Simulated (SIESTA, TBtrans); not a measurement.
# Transport through 13 atomic layers of InP(001), P-terminated, between Ag(100) leads (relaxed at zero bias, lead layers held)

A study of how the conductance of 13 atomic layers of InP(001), P-terminated, between Ag(100) leads (relaxed at zero bias, lead layers held) changes with the level of theory. The current runs along the third cell vector; the first and last atoms are layers of the leads.

Main program and level: SIESTA 5.4.2 and TBtrans 5.4.2; PBE, numerical atomic orbitals (DZP), PseudoDojo norm-conserving files converted to PSML; other levels are named step by step, in the first sound run; inputs show where later runs differ.

### Step 1. Starting point

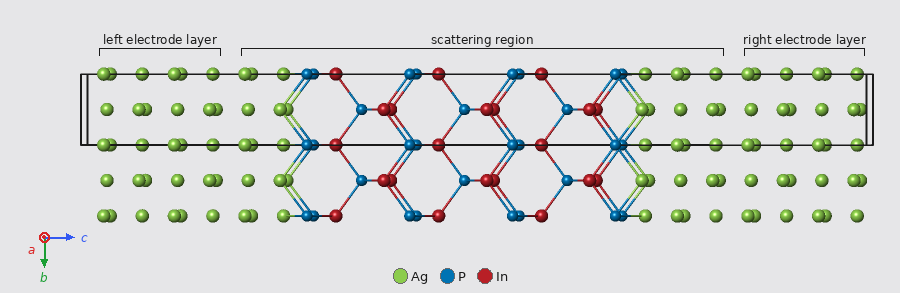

Start, viewed from the side, with the c axis across the page; silver green, phosphorus blue, indium red. 1×2×1 cells are drawn. Some periodic images of atoms are drawn too.

The cell holds 39 atoms: 26 Ag, 7 P and 6 In. Its edges and angles: a = 4.150 Å, b = 4.150 Å, c = 46.159 Å, α = 90.0°, β = 90.0°, γ = 90.0°. Regions: left electrode layer, 8 atoms (8 Ag); scattering region, 23 atoms (10 Ag, 7 P and 6 In); right electrode layer, 8 atoms (8 Ag). The structure's axis is c.

### Step 2. Relaxation with the leads held

Contact distances set the coupling to the leads, so they are relaxed before any transport step; the lead layers are held so that they stay copies of the electrode cell.

The input, RELAX.fdf:

```
SystemLabel RELAX
NumberOfAtoms 39
NumberOfSpecies 3
%block ChemicalSpeciesLabel
  1 47 Ag
  2 15 P
  3 49 In
%endblock ChemicalSpeciesLabel
LatticeConstant 1.0 Ang
%block LatticeVectors
  4.150000 0.000000 0.000000
  0.000000 4.150000 0.000000
  0.000000 0.000000 46.159026
%endblock LatticeVectors
AtomicCoordinatesFormat Ang
%block AtomicCoordinatesAndAtomicSpecies
  0.000000 0.000000 1.037500 1
  2.075000 2.075000 1.037500 1
  2.075000 0.000000 3.112500 1
  0.000000 2.075000 3.112500 1
  0.000000 0.000000 5.187500 1
  2.075000 2.075000 5.187500 1
  2.075000 0.000000 7.262500 1
  0.000000 2.075000 7.262500 1
  0.000000 0.000000 9.337500 1
  2.075000 2.075000 9.337500 1
  2.075000 0.000000 11.412500 1
  0.000000 2.075000 11.412500 1
  0.000000 0.000000 12.979145 2
  2.075000 0.000000 14.489623 3
  2.075000 2.075000 16.000101 2
  0.000000 2.075000 17.510579 3
  0.000000 0.000000 19.021057 2
  2.075000 0.000000 20.531535 3
  2.075000 2.075000 22.042013 2
  0.000000 2.075000 23.552491 3
  0.000000 0.000000 25.062969 2
  2.075000 0.000000 26.573447 3
  2.075000 2.075000 28.083925 2
  0.000000 2.075000 29.594403 3
  0.000000 0.000000 31.104882 2
  2.075000 0.000000 32.671526 1
  0.000000 2.075000 32.671526 1
  0.000000 0.000000 34.746526 1
  2.075000 2.075000 34.746526 1
  2.075000 0.000000 36.821526 1
  0.000000 2.075000 36.821526 1
  0.000000 0.000000 38.896526 1
  2.075000 2.075000 38.896526 1
  2.075000 0.000000 40.971526 1
  0.000000 2.075000 40.971526 1
  0.000000 0.000000 43.046526 1
  2.075000 2.075000 43.046526 1
  2.075000 0.000000 45.121526 1
  0.000000 2.075000 45.121526 1
%endblock AtomicCoordinatesAndAtomicSpecies
XC.Functional GGA
XC.Authors PBE
PAO.BasisSize DZP
PAO.EnergyShift 0.01 Ry
PAO.SplitNorm 0.15
Mesh.Cutoff 200 Ry
ElectronicTemperature 1200 K
Spin non-polarized
MaxSCFIterations 100
SCF.MustConverge false
SCF.DM.Tolerance 0.001
SCF.H.Tolerance 0.01 eV
SCF.Mixer.Method Pulay
SCF.Mixer.Weight 0.1
SCF.Mixer.History 8
WriteMullikenPop 1
%block kgrid.MonkhorstPack
  3 0 0 0.0
  0 3 0 0.0
  0 0 1 0.0
%endblock kgrid.MonkhorstPack
MD.TypeOfRun Broyden
MD.Steps 14
MD.MaxForceTol 0.1 eV/Ang
MD.MaxDispl 0.15 Ang
Geometry.Must.Converge false
WriteForces true
WriteMDXmol true
%block Geometry.Constraints
  atom [1 -- 8]
  atom [32 -- 39]
%endblock Geometry.Constraints
```

The run is started by

```sh
> OMP_NUM_THREADS=1 mpirun -n 4 siesta RELAX.fdf > relax.out
```

Output:

```text
[set-up: chosen lines alone; mixer, timer, moment and ruler lines and repeats of a warning are left out throughout]
                           *  WELCOME TO SIESTA  *
reinit: Reading from file RELAX.fdf
reinit: System Label: RELAX
Semicore shell(s) with  8 electrons included in the valence for Ag
Semicore shell(s) with 10 electrons included in the valence for In
%block PAO.Basis                 # Define Basis set
# WARNING: This information might be incomplete!
Ag                    5                    # Species label, number of l-shells
 n=4   0   1                         # n, l, Nzeta
   2.481
   1.000
 n=5   0   2                         # n, l, Nzeta
   6.899      5.057
   1.000      1.000
 n=4   1   1                         # n, l, Nzeta
   2.799
   1.000
 n=5   1   1                         # n, l, Nzeta
   6.899
   1.000
 n=4   2   2                         # n, l, Nzeta
   4.369      2.859
   1.000      1.000
P                     2                    # Species label, number of l-shells
 n=3   0   2                         # n, l, Nzeta
   4.859      3.414
   1.000      1.000
 n=3   1   2 P   1                   # n, l, Nzeta, Polarization, NzetaPol
   6.081      4.321
   1.000      1.000
In                    4                    # Species label, number of l-shells
 n=5   0   2                         # n, l, Nzeta
   6.130      4.466
   1.000      1.000
 n=5   1   2                         # n, l, Nzeta
   8.345      6.217
   1.000      1.000
 n=4   2   1                         # n, l, Nzeta
   3.597
   1.000
 n=5   2   1                         # n, l, Nzeta
   8.345
   1.000
%endblock PAO.Basis
siesta: System type = bulk
initatomlists: Number of atoms, orbitals, and projectors:     39   693   702
redata: Spin configuration                          = none
redata: Mesh Cutoff                                 =   200.0000 Ry
redata: Max. number of SCF Iter                     =      100
Total number of electrons:   607.000000
siesta: k-grid: Number of k-points = 5
  [ 1 -- 8 ]
  [ 32 -- 39 ]
                        Begin Broyden opt. move =      0
Attempting to read DM from file... Failed...
InitMesh: MESH = 36 x 36 x 400 = 518400
InitMesh: Mesh cutoff (required, used) =   200.000   207.543 Ry
[...]
iscf     Eharris(eV)        E_KS(eV)     FreeEng(eV)     dDmax    Ef(eV) dHmax(eV)
   scf:    1  -113013.414268  -118888.933846  -118889.898066  1.362232 -1.297679378.651426
   scf:    2  1352434.312323   348072.564825   348072.223086 62.790321 -3.757761**********
   scf:    3  -106816.591595  -118137.734102  -118138.726108 63.221197 -1.398310250.689448
   scf:    4  -121939.668922  -121728.005333  -121728.484723  1.480559 -2.312964 28.396433
   scf:    5  -121767.186359  -121765.769471  -121766.376978  0.166966 -2.360861 16.683309
   scf:    6  -121783.027858  -121784.353904  -121784.906893  0.212604 -2.436815 16.615654
   scf:    7  -121712.964248  -121766.328216  -121766.861380  0.086446 -2.469216 42.979157
   scf:    8  -121808.225316  -121802.584713  -121803.113868  0.161603 -2.525163  3.874741
   scf:    9  -121804.058686  -121805.121499  -121805.659193  0.145908 -2.591513  9.151089
   scf:   10  -121806.594896  -121806.142772  -121806.674205  0.022740 -2.645757  4.907085
   scf:   11  -121802.998904  -121804.968441  -121805.508016  0.020853 -2.604198  9.620812
   scf:   12  -121806.006308  -121806.606289  -121807.137946  0.023186 -2.745800  1.834891
[... 41 or more further cycles, with the geometry moves between them ...]
   scf:    2   239511.788668    -1632.015359    -1633.031731 37.874955 -0.536518**********
   scf:    3  -124970.742353  -121767.142323  -121767.591455 37.807545 -2.706188 42.718968
   scf:    4  -121752.032439  -121785.208108  -121785.679407  0.052730 -2.707467 31.318362
   scf:    5  -121807.585919  -121806.383675  -121806.892269  0.040184 -2.764569  4.883671
   scf:    6  -121806.866924  -121806.781122  -121807.300556  0.014648 -2.764295  1.821074
   scf:    7  -121806.838760  -121806.823405  -121807.344818  0.004444 -2.764058  0.981314
   scf:    8  -121806.806526  -121806.833119  -121807.357006  0.003578 -2.763989  0.523088
   scf:    9  -121806.839272  -121806.837079  -121807.361042  0.001131 -2.763061  0.309692
   scf:   10  -121806.839447  -121806.839417  -121807.362952  0.000648 -2.762862  0.073663
   scf:   11  -121806.838891  -121806.839279  -121807.362999  0.000341 -2.763293  0.082516
   scf:   12  -121806.839576  -121806.839475  -121807.363178  0.000547 -2.763593  0.022082
   scf:   13  -121806.839522  -121806.839502  -121807.363202  0.000228 -2.763665  0.009829
SCF Convergence by DM+H criterion
max |DM_out - DM_in|         :     0.0002284689
max |H_out - H_in|      (eV) :     0.0098290389
SCF cycle converged after 13 iterations
[...]
siesta: E_KS(eV) =          -121806.8395
[...]
Max    0.083121    constrained
[...]
outcoor: Relaxed atomic coordinates (Ang):
[...]
siesta: Final energy (eV):
siesta:  Band Struct. =  -17517.290250
siesta:       Kinetic =   44770.898999
siesta:       Hartree =  421445.815419
siesta:         Edftu =       0.000000
siesta:       Eso     =       0.000000
siesta:    Ext. field =       0.000000
siesta:         Exch. =  -18904.948578
siesta:         Corr. =   -1134.645877
siesta:     Bulk bias =       0.000000
siesta:   Exch.-corr. =  -20039.594455
siesta:  Ion-electron = -889159.214238
siesta:       Ion-ion =  321175.254773
siesta:       Ekinion =       0.000000
siesta: D3 dispersion =       0.000000
siesta:         Total = -121806.839502
siesta:         Fermi =      -2.763665
[...]
WARNING: BASIS_ENTHALPY and BASIS_HARRIS_ENTHALPY files are deprecated. They will be removed in future releases.
[...]
Job completed
Job completed
```

It took 4.3 min on 4 MPI ranks of Arm Neoverse V1, shared host; peak memory 1.1 GiB.

Step by step:

```tsv
step	energy less that of the first step (eV)
1	0.0000
2	-0.0299
3	-0.1033
```

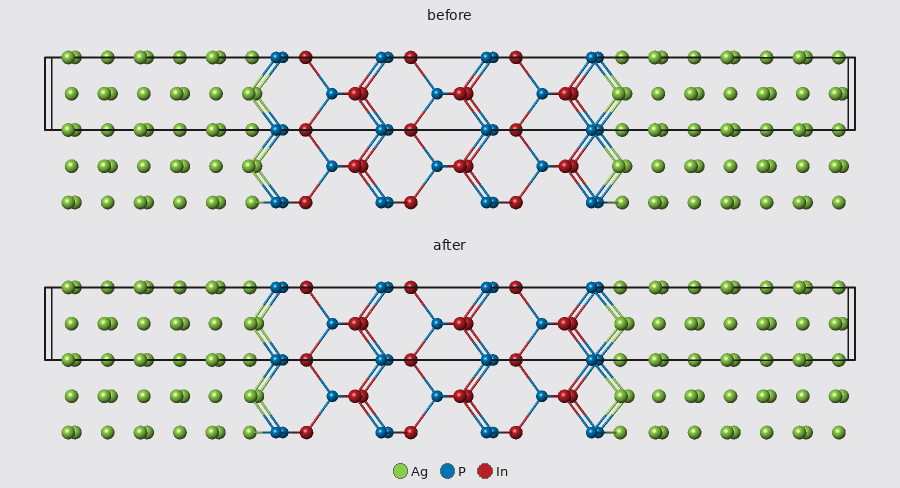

The structure before and after the relaxation, drawn at the same scale.

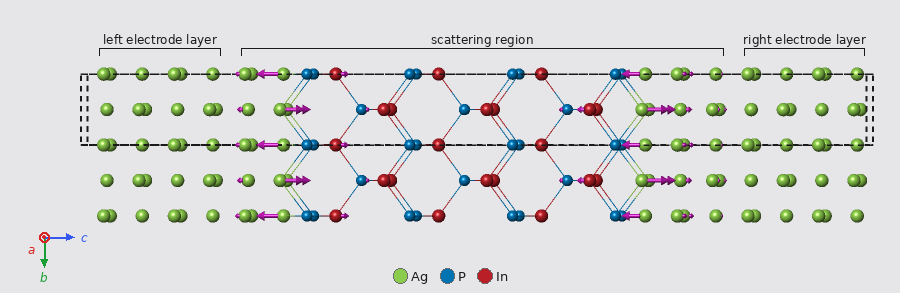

Displacements in the relaxation, exaggerated; the longest in the cell stands for 0.13 Å. 1×2×1 cells are drawn. Some periodic images of atoms are drawn too.

The atoms that moved most (Å):

```tsv
atom	dx	dy	dz	length
Ag11	0.000	0.000	-0.129	0.129
Ag27	0.000	0.000	0.129	0.129
Ag12	0.000	0.000	0.110	0.110
Ag26	0.000	0.000	-0.110	0.110
In14	0.000	0.000	0.046	0.046
In24	0.000	0.000	-0.046	0.046
Ag29	0.000	0.000	0.037	0.037
Ag10	0.000	0.000	-0.036	0.036
```

Final coordinates:

```xyz
39
Lattice="4.1500 0.0000 0.0000 0.0000 4.1500 0.0000 0.0000 0.0000 46.1590" Properties=species:S:1:pos:R:3 pbc="T T T"
Ag    0.0000    0.0000    1.0375
Ag    2.0750    2.0750    1.0375
Ag    2.0750    0.0000    3.1125
Ag    0.0000    2.0750    3.1125
Ag    0.0000    0.0000    5.1875
Ag    2.0750    2.0750    5.1875
Ag    2.0750    0.0000    7.2625
Ag    0.0000    2.0750    7.2625
Ag    0.0000    0.0000    9.3098
Ag    2.0750    2.0750    9.3019
Ag    2.0750    0.0000   11.2832
Ag    0.0000    2.0750   11.5225
P     0.0000    0.0000   12.9764
In    2.0750    0.0000   14.5360
P     2.0750    2.0750   16.0233
In    0.0000    2.0750   17.5174
P     0.0000    0.0000   19.0202
In    2.0750    0.0000   20.5328
P     2.0750    2.0750   22.0421
In    0.0000    2.0750   23.5512
P     0.0000    0.0000   25.0639
In    2.0750    0.0000   26.5667
P     2.0750    2.0750   28.0607
In    0.0000    2.0750   29.5481
P     0.0000    0.0000   31.1081
Ag    2.0750    0.0000   32.5616
Ag    0.0000    2.0750   32.8008
Ag    0.0000    0.0000   34.7753
Ag    2.0750    2.0750   34.7834
Ag    2.0750    0.0000   36.8318
Ag    0.0000    2.0750   36.8348
Ag    0.0000    0.0000   38.8965
Ag    2.0750    2.0750   38.8965
Ag    2.0750    0.0000   40.9715
Ag    0.0000    2.0750   40.9715
Ag    0.0000    0.0000   43.0465
Ag    2.0750    2.0750   43.0465
Ag    2.0750    0.0000   45.1215
Ag    0.0000    2.0750   45.1215
```

This step gave:

| Property | Result |
| --- | --- |
| free energy | -121807.3632 eV |
| Fermi energy | -2.764 eV |
| orbitals | 693 |
| largest force component on a free atom | 0.08312 eV/Å |
| geometry steps | 4 |

The path lists 3 of the run's 4 geometries; the energy of the last one is missing from the table. From the first geometry to the last the energy changes by -0.170 eV.

### Step 3. One principal layer of the lead

This step: PBE, numerical atomic orbitals (DZP), PseudoDojo norm-conserving files converted to PSML; periodic bulk run (SIESTA 5.4.2).

System of this step: principal layer of the lead. The cell holds 8 atoms: 8 Ag. Cell: a = 4.150 Å, b = 4.150 Å, c = 8.300 Å, α = 90.0°, β = 90.0°, γ = 90.0°. The structure's axis is c.

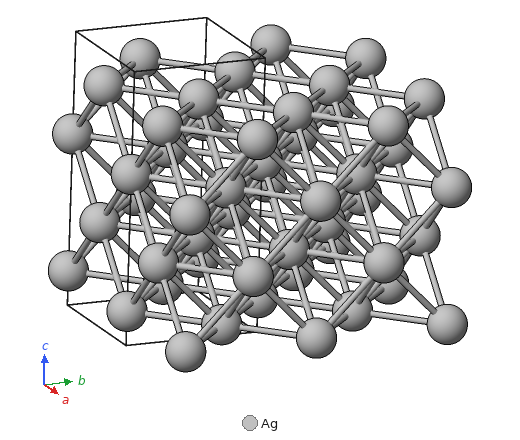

The cell of this step (silver light grey). 2×2×1 cells are drawn. Some periodic images of atoms are drawn too.

First the electrode alone: a periodic run of one principal layer, saved for the self-energies. Its Fermi level is the reference for all that follows.

The input, ELEC.fdf:

```
SystemLabel ELEC
NumberOfAtoms 8
NumberOfSpecies 3
%block ChemicalSpeciesLabel
  1 47 Ag
  2 15 P
  3 49 In
%endblock ChemicalSpeciesLabel
LatticeConstant 1.0 Ang
%block LatticeVectors
  4.150000 0.000000 0.000000
  0.000000 4.150000 0.000000
  0.000000 0.000000 8.300000
%endblock LatticeVectors
AtomicCoordinatesFormat Ang
%block AtomicCoordinatesAndAtomicSpecies
  0.000000 0.000000 1.037500 1
  2.075000 2.075000 1.037500 1
  2.075000 0.000000 3.112500 1
  0.000000 2.075000 3.112500 1
  0.000000 0.000000 5.187500 1
  2.075000 2.075000 5.187500 1
  2.075000 0.000000 7.262500 1
  0.000000 2.075000 7.262500 1
%endblock AtomicCoordinatesAndAtomicSpecies
XC.Functional GGA
XC.Authors PBE
PAO.BasisSize DZP
PAO.EnergyShift 0.01 Ry
PAO.SplitNorm 0.15
Mesh.Cutoff 300 Ry
ElectronicTemperature 300 K
Spin non-polarized
MaxSCFIterations 200
SCF.MustConverge true
SCF.DM.Tolerance 0.0001
SCF.H.Tolerance 0.001 eV
SCF.Mixer.Method Pulay
SCF.Mixer.Weight 0.05
SCF.Mixer.History 10
WriteMullikenPop 1
%block kgrid.MonkhorstPack
  6 0 0 0.0
  0 6 0 0.0
  0 0 12 0.0
%endblock kgrid.MonkhorstPack
Diag.ParallelOverK true
TS.HS.Save true
TS.DE.Save true
```

The run is started by

```sh
> OMP_NUM_THREADS=1 mpirun -n 4 siesta ELEC.fdf > periodic.lead.out
```

Output:

```text
[set-up: chosen lines alone; mixer, timer, moment and ruler lines and repeats of a warning are left out throughout]
                           *  WELCOME TO SIESTA  *
reinit: Reading from file ELEC.fdf
reinit: System Label: ELEC
Semicore shell(s) with  8 electrons included in the valence for Ag
Semicore shell(s) with 10 electrons included in the valence for In
%block PAO.Basis                 # Define Basis set
# WARNING: This information might be incomplete!
Ag                    5                    # Species label, number of l-shells
 n=4   0   1                         # n, l, Nzeta
   2.481
   1.000
 n=5   0   2                         # n, l, Nzeta
   6.899      5.057
   1.000      1.000
 n=4   1   1                         # n, l, Nzeta
   2.799
   1.000
 n=5   1   1                         # n, l, Nzeta
   6.899
   1.000
 n=4   2   2                         # n, l, Nzeta
   4.369      2.859
   1.000      1.000
P                     2                    # Species label, number of l-shells
 n=3   0   2                         # n, l, Nzeta
   4.859      3.414
   1.000      1.000
 n=3   1   2 P   1                   # n, l, Nzeta, Polarization, NzetaPol
   6.081      4.321
   1.000      1.000
In                    4                    # Species label, number of l-shells
 n=5   0   2                         # n, l, Nzeta
   6.130      4.466
   1.000      1.000
 n=5   1   2                         # n, l, Nzeta
   8.345      6.217
   1.000      1.000
 n=4   2   1                         # n, l, Nzeta
   3.597
   1.000
 n=5   2   1                         # n, l, Nzeta
   8.345
   1.000
%endblock PAO.Basis
siesta: System type = bulk
initatomlists: Number of atoms, orbitals, and projectors:      8   152   144
redata: Spin configuration                          = none
redata: Mesh Cutoff                                 =   300.0000 Ry
redata: Max. number of SCF Iter                     =      200
Total number of electrons:   152.000000
siesta: k-grid: Number of k-points = 240
Attempting to read DM from file... Failed...
InitMesh: MESH = 48 x 48 x 90 = 207360
InitMesh: Mesh cutoff (required, used) =   300.000   324.961 Ry
[...]
iscf     Eharris(eV)        E_KS(eV)     FreeEng(eV)     dDmax    Ef(eV) dHmax(eV)
   scf:    1   -33626.765966   -33702.367965   -33702.377704  1.337438 -0.231572 13.179161
   scf:    2   -33720.193649   -33711.501987   -33711.512047  0.179377 -0.526206 11.363731
   scf:    3   -33748.043763   -33737.054961   -33737.061455  0.850529 -1.933627  0.555335
   scf:    4   -33736.408120   -33736.864621   -33736.870431  0.087527 -2.103785  1.002022
   scf:    5   -33737.217442   -33737.090571   -33737.097038  0.108393 -2.141066  0.178286
   scf:    6   -33737.091818   -33737.094392   -33737.100808  0.011917 -2.100508  0.074583
   scf:    7   -33737.095800   -33737.095522   -33737.101974  0.007305 -2.106330  0.007786
mix: Pulay -- inversion failed, > SVD [rank/size] 3 / 6
   scf:    8   -33737.095524   -33737.095523   -33737.101975  0.000057 -2.106058  0.007202
   scf:    9   -33737.095532   -33737.095528   -33737.101979  0.000145 -2.106015  0.005878
   scf:   10   -33737.095534   -33737.095531   -33737.101982  0.000119 -2.105980  0.004802
   scf:   11   -33737.095535   -33737.095533   -33737.101983  0.000097 -2.105953  0.003923
   scf:   12   -33737.095536   -33737.095535   -33737.101985  0.000100 -2.105977  0.003268
   scf:   13   -33737.095541   -33737.095539   -33737.101987  0.000335 -2.105829  0.000022
   scf:   14   -33737.095539   -33737.095539   -33737.101987  0.000000 -2.105829  0.000021
SCF Convergence by DM+H criterion
max |DM_out - DM_in|         :     0.0000002941
max |H_out - H_in|      (eV) :     0.0000211428
SCF cycle converged after 14 iterations
[...]
siesta: E_KS(eV) =           -33737.0955
[...]
Max    0.000479    constrained
[...]
siesta: Final energy (eV):
siesta:  Band Struct. =   -4818.943454
siesta:       Kinetic =   11528.622797
siesta:       Hartree =    7948.866836
siesta:         Edftu =       0.000000
siesta:       Eso     =       0.000000
siesta:    Ext. field =       0.000000
siesta:         Exch. =   -4763.548441
siesta:         Corr. =    -275.729129
siesta:     Bulk bias =       0.000000
siesta:   Exch.-corr. =   -5039.277570
siesta:  Ion-electron =  -28027.602796
siesta:       Ion-ion =  -20147.704805
siesta:       Ekinion =       0.000000
siesta: D3 dispersion =       0.000000
siesta:         Total =  -33737.095539
siesta:         Fermi =      -2.105829
[...]
WARNING: BASIS_ENTHALPY and BASIS_HARRIS_ENTHALPY files are deprecated. They will be removed in future releases.
[...]
Mulliken Atomic Populations:
Atom #   charge [q] valence [e]  Species
     1    -0.000000   19.000000  Ag
     2     0.000000   19.000000  Ag
     3    -0.000000   19.000000  Ag
     4     0.000000   19.000000  Ag
     5    -0.000000   19.000000  Ag
     6     0.000000   19.000000  Ag
     7    -0.000000   19.000000  Ag
     8     0.000000   19.000000  Ag
--------------------
 Total    -0.000000
[...]
Job completed
Job completed
```

Elapsed: 26 s, on 4 MPI ranks; peak memory 0.82 GiB.

This step gave:

* free energy: -33737.1020 eV
* Fermi energy: -2.106 eV
* orbitals: 152
* largest coupling past the next principal layer: 0 eV

SIESTA lists orbital radii in bohr. The longest on the lead's atoms, 6.90 bohr, is 3.65 Å, so two such orbitals overlap up to 7.30 Å; the nearest atoms of layers two apart are 10.58 Å apart. The projectors of the pseudopotentials let the Hamiltonian reach a little farther than the overlap.

A principal layer may touch only the next one. The stored Hamiltonian has no element past the next layer.

(Continued in part 2 of 3.)

[Logs are printed without paths, hosts, clocks, repeated set-up lines and the standing remarks that a program may print on its own settings, such as how far it seeks lower states.]

[Hosts, paths, dates, database ids (printed as entryN), source tags and the programs' standing remarks are cut or masked in the printed files.]

[The hand estimate by Mott's formula is printed only where it lies within 25 % of the full integral.]
